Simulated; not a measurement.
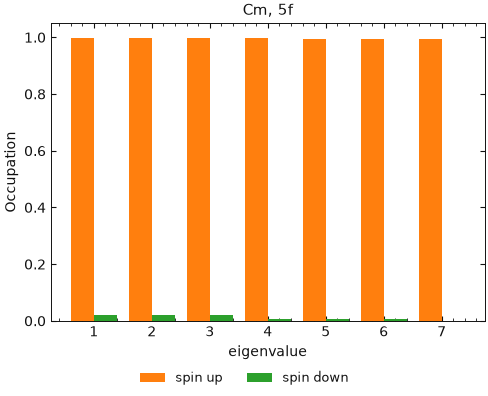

Eigenvalues of the local occupation matrix of the f shell (Löwdin-orthogonalised atomic projectors).

The input:

```
crystal:
  lattice:
    - [0.0, 2.8970872502, 2.8970872502]
    - [2.8970872502, 0.0, 2.8970872502]
    - [2.8970872502, 2.8970872502, 0.0]
  atoms:
    - { symbol: Cm, position: [0.5, 0.5, 0.5], spin: 7.48 }
    - { symbol: P, position: [0.0, 0.0, 0.0], spin: -0.16 }
basis:
  ecutwfc: 420
kpoints:
  mp_grid: { grid: [12, 12, 12] }
hamiltonian:
  xc: pbe
  hubbard: { sites: [{ species: Cm, l: f, u_eff: 4.0 }] }
scf:
  occupations: { method: gaussian, width: 0.1 }
  lower_state_search: "off"
output:
  forces: true
  stress: true
  eigenvalues: true
  hubbard: { sites: [{ species: Cm, l: f }] }
  populations: true
magnetization:
  spin_polarized: true
```

Run as:
```bash
dft run input.yaml --threads 4 --pin off --max-ram 10240MiB --backend cpu --events-out ev --progress --plain --runs-dir out
```

How many states of the shell are filled, counting eigenvalues over 0.6?

Answer. Counting eigenvalues over 0.6 as filled, Cm has 7 filled f states (f⁷), 7 up and 0 down; the eigenvalues sum to 7.1.

The run may have settled in a state above the lowest, so this need not be the ground state. Spin-orbit coupling is left out, which matters for Cm.

The PBE+U single point behind this (2 atoms in its input) took 2.4 s on 4 threads of Intel Xeon 6975P-C (Granite Rapids), with a peak memory of 0.54 GiB. The host was shared, and the program was a development build.
